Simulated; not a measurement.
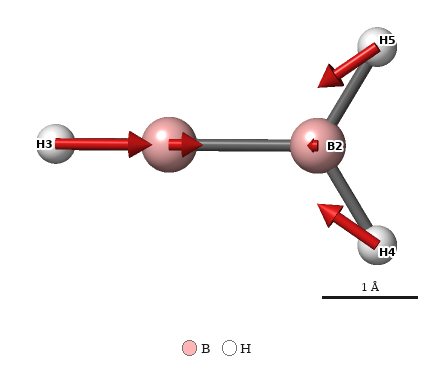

This is a relaxation of B2H3 (multiplicity 2). The starting structure is drawn; red arrows show the displacements, magnified 30 times. The two geometries are superimposed by the best rigid fit.

Style: ball-and-stick. Shown face on.

These are results of an electronic-structure code, UKS PBE0-D4/def2-TZVP, not measurements. Set-up: force threshold 0.005 eV/Å; at most 200 steps.

Q: Atoms of which element are displaced furthest, and by how much?

A: Hydrogen: up to 0.034 Å, against 0.012 Å for boron.

Q: What happened in the run?

A: The energy falls by 0.020 eV in 3 geometry steps. The largest force component goes from 0.49 to 0.0015 eV/Å. The atom that moves furthest after the best rigid fit is an H atom (0.034 Å). By element the largest moves are H 0.034 Å, B 0.012 Å. Among the contacts that change: B–H 1.204 → 1.182 Å, B–H 1.221 → 1.199 Å, B–B 1.578 → 1.562 Å.

Cost: a run of the PBE0-D4/def2-TZVP calculation behind this (5 atoms in its input) took 1.8 s (wall time) on 2 threads of AMD EPYC 9R45. Command: `dft run in.yaml --threads 2 --pin off --events-out ev --progress --plain --max-ram 4352MiB`. The host was shared, and the program was a development build.
